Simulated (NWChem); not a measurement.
GaNH5Cl: energy and gradient calculation

- system: GaNH5Cl, SMILES [NH3+][GaH2-][Cl]
- method: HF/def2-SVP, RHF (NWChem 7.3.0)

The geometry comes from this level: GFN2-xTB.

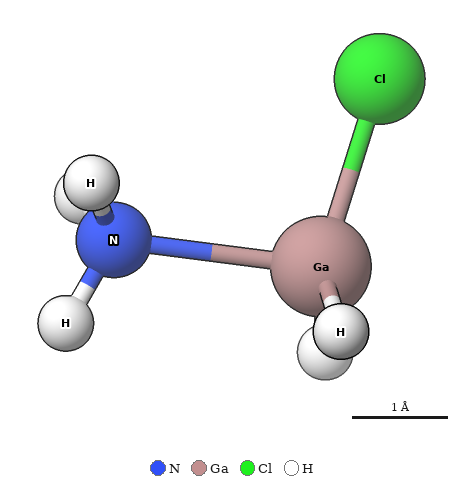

Figure 1. The structure as given in the input (ball-and-stick view, seen at a tilt). Sticks mark near contacts.

## Input
```
start run
memory 2200 mb
charge 0
geometry units au noautosym nocenter noautoz
  N  -1.40340511  1.32838298 -0.58708122
  Ga  1.31101640 -1.59921853  0.57054611
  Cl  4.37647342  0.64409425  1.57727881
  H  -1.74480303  2.53166609  0.87919508
  H  -3.08607394  0.59709676 -1.16811531
  H  -0.66652530  2.36520011 -2.03531063
  H   1.47035810 -3.05695326 -1.96824425
  H  -0.25705944 -2.81024951  2.73175029
end
basis spherical bse
  * library def2-SVP
end
scf
  thresh 1e-08
  maxiter 80
  print low
end
task scf gradient
```

Command:
```bash
nwchem run.nw > run.out
```

## Log
```
Northwest Computational Chemistry Package (NWChem) 7.3.0
             --------------------------------------------------------

           Job information
           ---------------

    nwchem branch   = 7.3.0
    use scalapack   = T
    input           = run.nw
    prefix          = run.
    data base       = ./run.db
    status          = startup
    nproc           =        1

           Memory information
           ------------------

    heap     =     72089594 doubles =      550.0 Mbytes
    stack    =     72089599 doubles =      550.0 Mbytes
    global   =    144179200 doubles =     1100.0 Mbytes (distinct from heap & stack)
    total    =    288358393 doubles =     2200.0 Mbytes
    verify   = yes
    hardfail = no

           Directory information
           ---------------------

  0 permanent = .
  0 scratch   = .

                                NWChem Input Module
                                -------------------

                             Geometry "geometry" -> ""
                             -------------------------

 Output coordinates in a.u. (scale by  1.000000000 to convert to a.u.)

  No.       Tag          Charge          X              Y              Z
 ---- ---------------- ---------- -------------- -------------- --------------
    1 N                    7.0000    -1.40340511     1.32838298    -0.58708122
    2 Ga                  31.0000     1.31101640    -1.59921853     0.57054611
    3 Cl                  17.0000     4.37647342     0.64409425     1.57727881
    4 H                    1.0000    -1.74480303     2.53166609     0.87919508
    5 H                    1.0000    -3.08607394     0.59709676    -1.16811531
    6 H                    1.0000    -0.66652530     2.36520011    -2.03531063
    7 H                    1.0000     1.47035810    -3.05695326    -1.96824425
    8 H                    1.0000    -0.25705944    -2.81024951     2.73175029

      Atomic Mass
      -----------

      N                 14.003070
      Ga                68.925700
      Cl                34.968850
      H                  1.007825

 Effective nuclear repulsion energy (a.u.)     273.4143193707

            Nuclear Dipole moment (a.u.)
            ----------------------------
        X                 Y               Z
 ---------------- ---------------- ----------------
   100.9336171600   -29.7007311300    38.8303758200

            XYZ format geometry
            -------------------
     8
 geometry
 N                    -0.74265006     0.70295005    -0.31067002
 Ga                    0.69376005    -0.84627006     0.30192002
 Cl                    2.31593016     0.34084002     0.83466006
 H                    -0.92331007     1.33970010     0.46525003
 H                    -1.63308012     0.31597002    -0.61814005
 H                    -0.35271002     1.25161009    -1.07704008
 H                     0.77808005    -1.61767012    -1.04155008
 H                    -0.13603001    -1.48712010     1.44558010

 ==============================================================================
                                internuclear distances
 ------------------------------------------------------------------------------
       center one      |      center two      | atomic units |       a.u.
 ------------------------------------------------------------------------------
    3 Cl               |   2 Ga               |     3.92976  |     3.92976
    4 H                |   1 N                |     1.92728  |     1.92728
    5 H                |   1 N                |     1.92451  |     1.92451
    6 H                |   1 N                |     1.92752  |     1.92752
    7 H                |   2 Ga               |     2.93187  |     2.93187
    8 H                |   2 Ga               |     2.93194  |     2.93194
 ------------------------------------------------------------------------------
                         number of included internuclear distances:          6
 ==============================================================================

 ==============================================================================
                                 internuclear angles
 ------------------------------------------------------------------------------
        center 1       |       center 2       |       center 3       |  degrees
 ------------------------------------------------------------------------------
    4 H                |   1 N                |   5 H                |   108.18
    4 H                |   1 N                |   6 H                |   107.67
    5 H                |   1 N                |   6 H                |   108.17
    3 Cl               |   2 Ga               |   7 H                |   117.60
    3 Cl               |   2 Ga               |   8 H                |   117.66
    7 H                |   2 Ga               |   8 H                |   117.52
 ------------------------------------------------------------------------------
                            number of included internuclear angles:          6
 ==============================================================================

 Summary of "ao basis" -> "" (spherical)
 ------------------------------------------------------------------------------
       Tag                 Description            Shells   Functions and Types
 ---------------- ------------------------------  ------  ---------------------
 *                          def2-SVP                  on all atoms

                      Basis "ao basis" -> "ao basis" (spherical)
                      -----
  [basis functions not shown]

 Summary of "ao basis" -> "ao basis" (spherical)
 ------------------------------------------------------------------------------
       Tag                 Description            Shells   Functions and Types
 ---------------- ------------------------------  ------  ---------------------
 N                          def2-SVP                 6       14   3s2p1d
 Ga                         def2-SVP                12       32   5s4p3d
 Cl                         def2-SVP                 8       18   4s3p1d
 H                          def2-SVP                 3        5   2s1p

                                 NWChem SCF Module
                                 -----------------

  ao basis        = "ao basis"
  functions       =    89
  atoms           =     8
  closed shells   =    30
  open shells     =     0
  charge          =   0.00
  wavefunction    = RHF
  input vectors   = atomic
  output vectors  = ./run.movecs
  use symmetry    = F
  symmetry adapt  = F

 Forming initial guess at       0.0s

 Starting SCF solution at       0.3s

       Final RHF  results
       ------------------

         Total SCF energy =  -2439.747700135936
      One-electron energy =  -3943.651039658985
      Two-electron energy =   1230.489020152368
 Nuclear repulsion energy =    273.414319370681

        Time for solution =      7.3s

                              NWChem Gradients Module
                              -----------------------

                         RHF ENERGY GRADIENTS

    atom               coordinates                        gradient
                 x          y          z           x          y          z
   1 N      -1.403405   1.328383  -0.587081    0.001766  -0.008935   0.001329
   2 Ga      1.311016  -1.599219   0.570546    0.037285   0.023133   0.012427
   3 Cl      4.376473   0.644094   1.577279   -0.034827  -0.027040  -0.011374
   4 H      -1.744803   2.531666   0.879195   -0.000989   0.006387   0.009172
   5 H      -3.086074   0.597097  -1.168115   -0.009113  -0.003803  -0.003164
   6 H      -0.666525   2.365200  -2.035311    0.005555   0.005381  -0.008279
   7 H       1.470358  -3.056953  -1.968244   -0.003270   0.002955   0.009299
   8 H      -0.257059  -2.810250   2.731750    0.003591   0.001921  -0.009410

 Task  times  cpu:       10.3s     wall:       10.3s
 Total times  cpu:       10.3s     wall:       10.3s
```

## Results in brief

| quantity | value |
| --- | --- |
| outcome | converged |
| total energy | −2439.747700 hartree |
| basis functions | 89 |
| largest force | 2.345 eV/Å |
| hardware | 1 thread of AMD EPYC (Zen 5), 16 GiB of memory available, shared host |
| wall time | 11 s |
| peak memory | 0.1 GiB |
